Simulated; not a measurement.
Run report: C4H6S (charge +1), geometry relaxation

- system: C4H6S, charge +1, multiplicity 2
- method: HF/STO-3G, UHF

The geometry was optimised with HF/STO-3G. Figures and captions count atoms from 1; the log counts them from 0 in places.

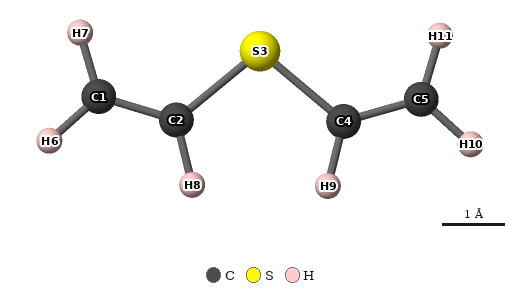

*The structure as given in the input (ball-and-stick view, seen on its broad side; atoms are numbered from 1 in the order of the input).*

Bond lengths as drawn: C–C 1.31 Å, C–H 1.08 Å and C–S 1.77 Å.

The input:
```yaml
crystal:
  periodic: [false, false, false]
  atoms:
    - {symbol: C, position_ang: [-0.984179, 1.850828, 1.570985]}
    - {symbol: C, position_ang: [-0.749663, 0.830169, 0.783742]}
    - {symbol: S, position_ang: [0.839294, 0.455058, 0.112112]}
    - {symbol: C, position_ang: [0.452820, -0.991922, -0.822477]}
    - {symbol: C, position_ang: [1.333341, -1.660698, -1.525276]}
    - {symbol: H, position_ang: [-1.972680, 2.045626, 1.961545]}
    - {symbol: H, position_ang: [-0.212104, 2.546064, 1.870099]}
    - {symbol: H, position_ang: [-1.555602, 0.158624, 0.510263]}
    - {symbol: H, position_ang: [-0.580149, -1.319584, -0.792190]}
    - {symbol: H, position_ang: [1.055564, -2.542850, -2.084076]}
    - {symbol: H, position_ang: [2.373369, -1.371336, -1.584718]}
basis:
  gaussian:
    orbitals: STO-3G
magnetization:
  spin_polarized: true
  initial_magnetization: 1
hamiltonian:
  xc: hf
relax: {}
total_charge: 1
```

Launched with:
```bash
dft run in.yaml --threads 1 --pin off --max-ram 3480MiB --events-out events.jsonl --progress --plain --runs-dir runs
```

What the program printed:
```
The last accepted step is kept in runs//last_step.txt (removed where the run ends without a failure and the disk answers)
Functional definition: HF
  name "HF"
  exchange = exact_x
  correlation = 0
508 factors; integrals over basis functions are off by at most 1.4e-5 eV
mean field evaluation 1: about -14856.3701 eV, gradient 9.9e0 eV
mean field evaluation 2: about -14856.4714 eV, gradient 9.8e0 eV
mean field evaluation 4: about -14857.6833 eV, gradient 2.4e0 eV
mean field evaluation 8: about -14858.1130 eV, gradient 4.2e-1 eV
mean field -14858.11895108 eV, -546.0258002575 hartree, gradient 1.7e-5 eV, S^2 1.189004; 0 other end points of the search recorded, 0 dependent functions left out
the calculation of the forces begins
reference -14858.11895108 eV, -546.0258002575 hartree; 23, 22 occupied and 12, 13 virtual orbitals, 508 factors
relax step   1: F+E_penalty+E_count = -14858.11895108 eV  Δ(F+E_penalty+E_count) = +0.000e0 eV  max|allowed force component| = 2.670e0 eV/Å  Δτ_max = 0.0000 Å  (43 SCF iters, accepted)
these checks for a lower state are left out or cut short: starts, cluster_reference, orbital_swaps, neighbouring_geometries, increment
508 factors; integrals over basis functions are off by at most 1.4e-5 eV
mean field evaluation 16: about -14858.1657 eV, gradient 2.9e0 eV
mean field -14858.34932374 eV, -546.0342662967 hartree, gradient 1.1e-5 eV, S^2 1.335830; 0 other end points of the search recorded, 0 dependent functions left out
the calculation of the forces begins
reference -14858.34932374 eV, -546.0342662967 hartree; 23, 22 occupied and 12, 13 virtual orbitals, 508 factors
relax step   2: F+E_penalty+E_count = -14858.34932374 eV  Δ(F+E_penalty+E_count) = -2.304e-1 eV  max|allowed force component| = 9.146e-1 eV/Å  Δτ_max = 0.0932 Å  (42 SCF iters, accepted)
these checks for a lower state are left out or cut short: starts, cluster_reference, orbital_swaps, neighbouring_geometries, increment
508 factors; integrals over basis functions are off by at most 1.4e-5 eV
mean field -14858.37935022 eV, -546.0353697494 hartree, gradient 1.2e-5 eV, S^2 1.391109; 0 other end points of the search recorded, 0 dependent functions left out
the calculation of the forces begins
reference -14858.37935022 eV, -546.0353697494 hartree; 23, 22 occupied and 12, 13 virtual orbitals, 508 factors
relax step   3: F+E_penalty+E_count = -14858.37935022 eV  Δ(F+E_penalty+E_count) = -3.003e-2 eV  max|allowed force component| = 1.903e-1 eV/Å  Δτ_max = 0.0532 Å  (32 SCF iters, accepted)
these checks for a lower state are left out or cut short: starts, cluster_reference, orbital_swaps, neighbouring_geometries, increment
508 factors; integrals over basis functions are off by at most 1.4e-5 eV
mean field evaluation 32: about -14858.2938 eV, gradient 2.7e-3 eV
mean field -14858.38205875 eV, -546.0354692858 hartree, gradient 2.7e-5 eV, S^2 1.390966; 0 other end points of the search recorded, 0 dependent functions left out
the calculation of the forces begins
reference -14858.38205875 eV, -546.0354692858 hartree; 23, 22 occupied and 12, 13 virtual orbitals, 508 factors
relax step   4: F+E_penalty+E_count = -14858.38205875 eV  Δ(F+E_penalty+E_count) = -2.709e-3 eV  max|allowed force component| = 2.950e-2 eV/Å  Δτ_max = 0.0267 Å  (32 SCF iters, accepted)
these checks for a lower state are left out or cut short: starts, cluster_reference, orbital_swaps, neighbouring_geometries, increment
508 factors; integrals over basis functions are off by at most 1.4e-5 eV
mean field -14858.38218462 eV, -546.0354739115 hartree, gradient 2.7e-5 eV, S^2 1.387914; 0 other end points of the search recorded, 0 dependent functions left out
the calculation of the forces begins
reference -14858.38218462 eV, -546.0354739115 hartree; 23, 22 occupied and 12, 13 virtual orbitals, 508 factors
relax step   5: F+E_penalty+E_count = -14858.38218462 eV  Δ(F+E_penalty+E_count) = -1.259e-4 eV  max|allowed force component| = 3.038e-2 eV/Å  Δτ_max = 0.0057 Å  (33 SCF iters, accepted)
these checks for a lower state are left out or cut short: starts, cluster_reference, orbital_swaps, neighbouring_geometries, increment
508 factors; integrals over basis functions are off by at most 1.4e-5 eV
mean field -14858.38232379 eV, -546.0354790260 hartree, gradient 1.0e-5 eV, S^2 1.387961; 0 other end points of the search recorded, 0 dependent functions left out
the calculation of the forces begins
reference -14858.38232379 eV, -546.0354790260 hartree; 23, 22 occupied and 12, 13 virtual orbitals, 508 factors
relax step   6: F+E_penalty+E_count = -14858.38232379 eV  Δ(F+E_penalty+E_count) = -1.392e-4 eV  max|allowed force component| = 4.514e-3 eV/Å  Δτ_max = 0.0028 Å  (36 SCF iters, accepted)
508 factors; integrals over basis functions are off by at most 1.4e-5 eV
mean field evaluation 64: about -14858.1131 eV, gradient 1.8e0 eV
mean field evaluation 96: about -14858.3823 eV, gradient 2.6e-5 eV
```

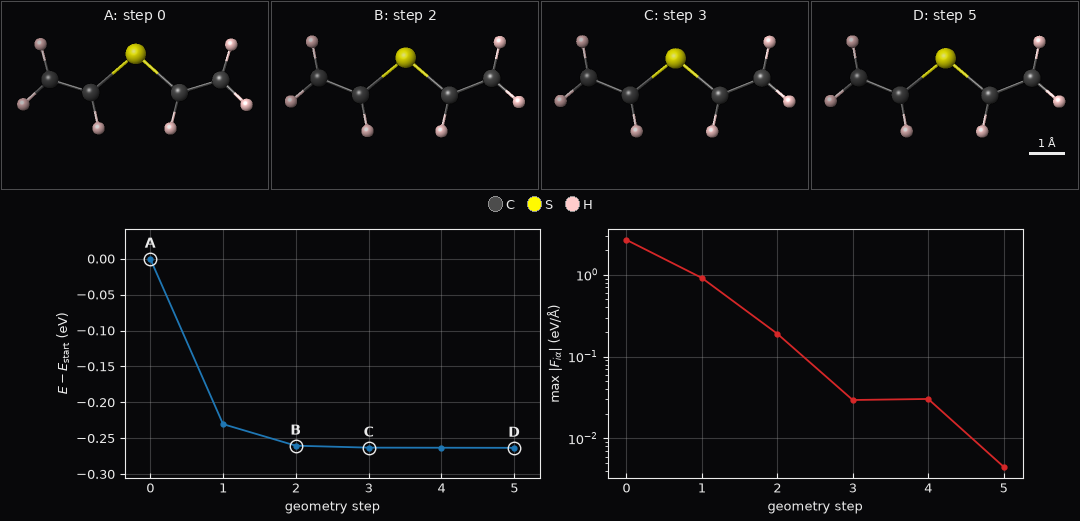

*Frames of the relaxation (ball-and-stick view, seen at a tilt) above the curves, on which the letters mark them (the first geometry is step 0 here and step 1 in the log).*

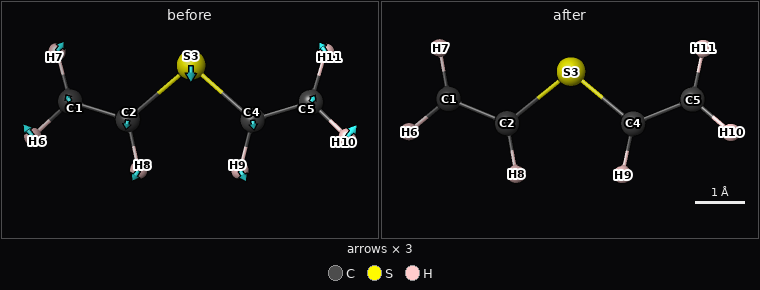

*Before (left) and after (right) the relaxation, at one scale (ball-and-stick view, seen at a tilt). The teal arrows give the displacements, magnified 3 times.*

The energy falls by 0.263 eV in 5 geometry steps. Largest force component: 2.7 eV/Å at the start, 0.0045 eV/Å at the end. The largest move after the best rigid fit is that of S3, 0.13 Å. Largest moves by element: S 0.13 Å, H 0.12 Å, C 0.08 Å. Distances before and after: C1–C2 1.310 → 1.373 Å, C2–S3 1.765 → 1.742 Å, C1–H6 1.081 → 1.086 Å. Among the angles that change: S3–C4–C5 123.7° → 120.4°, C2–S3–C4 100.3° → 103.6°, C5–C4–H9 120.1° → 122.8°. (Atoms are counted from 1 in the order of the input.)

```
mean field -14858.38232379 eV, -546.0354790260 hartree, gradient 1.0e-5 eV, S^2 1.387961; 3 other end points of the search recorded, 0 dependent functions left out
the calculation of the forces begins
reference -14858.38232379 eV, -546.0354790260 hartree; 23, 22 occupied and 12, 13 virtual orbitals, 508 factors
Total energy: -14858.38232379 eV, -546.0354790260 hartree
Atom 0 at    -0.953348     1.899549     1.598294 Å, force     0.002080    -0.000998    -0.000905 eV/Å
Atom 1 at    -0.822847     0.802902     0.782526 Å, force     0.003223     0.002788     0.001318 eV/Å
Atom 2 at     0.724629     0.394001     0.095535 Å, force    -0.004514    -0.002436    -0.000651 eV/Å
Atom 3 at     0.391488    -1.037068    -0.839824 Å, force     0.004262     0.001158    -0.000153 eV/Å
Atom 4 at     1.395460    -1.659395    -1.539744 Å, force     0.000223     0.001779     0.001645 eV/Å
Atom 5 at    -1.923686     2.143810     2.020629 Å, force    -0.000982     0.000313     0.000142 eV/Å
Atom 6 at    -0.116760     2.546500     1.846148 Å, force    -0.000800    -0.000694    -0.000406 eV/Å
Atom 7 at    -1.656101     0.153624     0.532222 Å, force    -0.000326    -0.001595    -0.001048 eV/Å
Atom 8 at    -0.632660    -1.397104    -0.835083 Å, force    -0.001704     0.000497     0.000770 eV/Å
Atom 9 at     1.174877    -2.551180    -2.119097 Å, force    -0.000343    -0.000651    -0.000711 eV/Å
Atom 10 at     2.418959    -1.295660    -1.541598 Å, force    -0.001118    -0.000161    -0.000001 eV/Å
Dipole moment:    -0.072457    -0.039389    -0.009563 e Å
```

Trajectory as extended XYZ (Å, eV, eV/Å), 6 frames, from step=1 to step=6:
```
11
Properties=species:S:1:pos:R:3:forces:R:3 step=1 energy=-14858.11895
C    -0.9842    1.8508    1.5710    0.1000   2.6702   1.8788
C    -0.7497    0.8302    0.7837    0.3492  -2.6502  -1.9765
S     0.8393    0.4551    0.1121   -0.7267  -0.3932  -0.0980
C     0.4528   -0.9919   -0.8225   -2.4082   1.5276   1.7081
C     1.3333   -1.6607   -1.5253    2.6409  -1.1797  -1.5172
H    -1.9727    2.0456    1.9615   -0.3061  -0.0614   0.0336
H    -0.2121    2.5461    1.8701    0.1731   0.2241   0.1156
H    -1.5556    0.1586    0.5103    0.1859  -0.1963  -0.1877
H    -0.5801   -1.3196   -0.7922   -0.1030   0.2416   0.1984
H     1.0556   -2.5429   -2.0841   -0.2045  -0.2155  -0.1020
H     2.3734   -1.3713   -1.5847    0.2994   0.0328  -0.0531
11
Properties=species:S:1:pos:R:3:forces:R:3 step=2 energy=-14858.34932
C    -0.9753    1.8961    1.6014    0.1770   0.8566   0.5634
C    -0.7996    0.8243    0.7925    0.1410  -0.8985  -0.6788
S     0.7605    0.4130    0.1008   -0.1269  -0.0700  -0.0156
C     0.4236   -1.0291   -0.8416   -0.8073   0.5383   0.5884
C     1.3817   -1.6753   -1.5477    0.9146  -0.2613  -0.4214
H    -1.9559    2.1221    2.0120   -0.0308  -0.1046  -0.0652
H    -0.1693    2.5722    1.8778    0.0113  -0.0692  -0.0514
H    -1.6173    0.1628    0.5291   -0.0331  -0.0552  -0.0300
H    -0.6053   -1.3708   -0.8227   -0.0689  -0.0010   0.0175
H     1.1379   -2.5657   -2.1212   -0.1154   0.0237   0.0476
H     2.4190   -1.3496   -1.5805   -0.0615   0.0413   0.0455
11
Properties=species:S:1:pos:R:3:forces:R:3 step=3 energy=-14858.37935
C    -0.9549    1.8946    1.5943   -0.0848   0.0332   0.0545
C    -0.8142    0.7993    0.7769    0.1140   0.1374   0.0748
S     0.7413    0.4027    0.0981   -0.1646  -0.0861  -0.0256
C     0.3916   -1.0279   -0.8340    0.1903   0.0219  -0.0277
C     1.3896   -1.6578   -1.5375   -0.0036  -0.0890  -0.0574
H    -1.9299    2.1307    2.0138    0.0433  -0.0196  -0.0298
H    -0.1272    2.5517    1.8527   -0.0295  -0.0819  -0.0545
H    -1.6389    0.1414    0.5193   -0.0016   0.0360   0.0227
H    -0.6364   -1.3776   -0.8203    0.0326  -0.0160  -0.0221
H     1.1597   -2.5506   -2.1141   -0.0009   0.0470   0.0304
H     2.4192   -1.3066   -1.5493   -0.0951   0.0171   0.0347
11
Properties=species:S:1:pos:R:3:forces:R:3 step=4 energy=-14858.38206
C    -0.9530    1.9009    1.6008   -0.0245  -0.0083  -0.0208
C    -0.8245    0.8030    0.7851    0.0207   0.0034  -0.0109
S     0.7218    0.3920    0.0956    0.0294   0.0113   0.0093
C     0.3918   -1.0398   -0.8404    0.0092   0.0207   0.0059
C     1.3977   -1.6607   -1.5404   -0.0295  -0.0025  -0.0069
H    -1.9243    2.1474    2.0206    0.0154  -0.0084  -0.0007
H    -0.1172    2.5499    1.8476   -0.0017  -0.0239  -0.0078
H    -1.6578    0.1543    0.5331   -0.0096   0.0090   0.0152
H    -0.6328   -1.3988   -0.8362    0.0071  -0.0161  -0.0090
H     1.1768   -2.5514   -2.1220    0.0034   0.0102   0.0124
H     2.4215   -1.2969   -1.5439   -0.0199   0.0046   0.0134
11
Properties=species:S:1:pos:R:3:forces:R:3 step=5 energy=-14858.38219
C    -0.9541    1.9016    1.5965   -0.0008  -0.0175   0.0304
C    -0.8233    0.8048    0.7812    0.0084  -0.0171  -0.0049
S     0.7243    0.3942    0.0951    0.0068   0.0102  -0.0064
C     0.3918   -1.0366   -0.8413   -0.0078   0.0085   0.0147
C     1.3955   -1.6590   -1.5413    0.0018  -0.0181   0.0126
H    -1.9237    2.1422    2.0229   -0.0006   0.0070  -0.0119
H    -0.1174    2.5467    1.8486    0.0009   0.0054  -0.0142
H    -1.6556    0.1535    0.5327   -0.0052   0.0077  -0.0036
H    -0.6322   -1.3970   -0.8348   -0.0001  -0.0013  -0.0074
H     1.1749   -2.5527   -2.1177   -0.0015   0.0061  -0.0058
H     2.4198   -1.2976   -1.5418   -0.0019   0.0093  -0.0035
11
Properties=species:S:1:pos:R:3:forces:R:3 step=6 energy=-14858.38232
C    -0.9533    1.8995    1.5983    0.0021  -0.0010  -0.0009
C    -0.8228    0.8029    0.7825    0.0032   0.0028   0.0013
S     0.7246    0.3940    0.0955   -0.0045  -0.0024  -0.0007
C     0.3915   -1.0371   -0.8398    0.0043   0.0012  -0.0002
C     1.3955   -1.6594   -1.5397    0.0002   0.0018   0.0016
H    -1.9237    2.1438    2.0206   -0.0010   0.0003   0.0001
H    -0.1168    2.5465    1.8461   -0.0008  -0.0007  -0.0004
H    -1.6561    0.1536    0.5322   -0.0003  -0.0016  -0.0010
H    -0.6327   -1.3971   -0.8351   -0.0017   0.0005   0.0008
H     1.1749   -2.5512   -2.1191   -0.0003  -0.0007  -0.0007
H     2.4190   -1.2957   -1.5416   -0.0011  -0.0002   0.0000
```

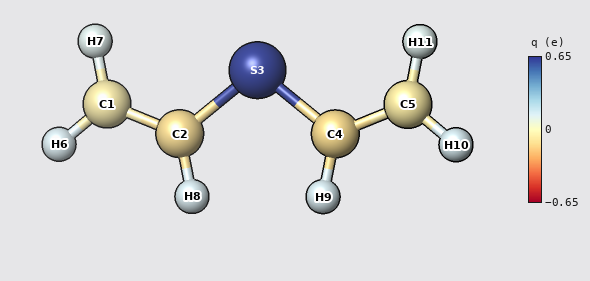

*Mulliken charges, as the colour of each atom (ball-and-stick view, seen at a tilt; atoms are numbered from 1 in the order of the input).*

By element: C −0.13 to −0.06, S +0.62 and H +0.12 to +0.13 e.

Key numbers:

```tsv
quantity	value
outcome	converged
total energy	−546.035479 hartree
basis functions	35
largest force	0.005 eV/Å
⟨S²⟩	1.388
SCF solution under orbital rotations	stable
hardware	1 thread of Arm Neoverse V2, 24 GiB of memory available, shared host
wall time	5.7 s
peak memory	0.093 GiB
```

Notes:

⟨S²⟩ is 1.39 against 0.75 for a pure state: the solution is spin-contaminated.
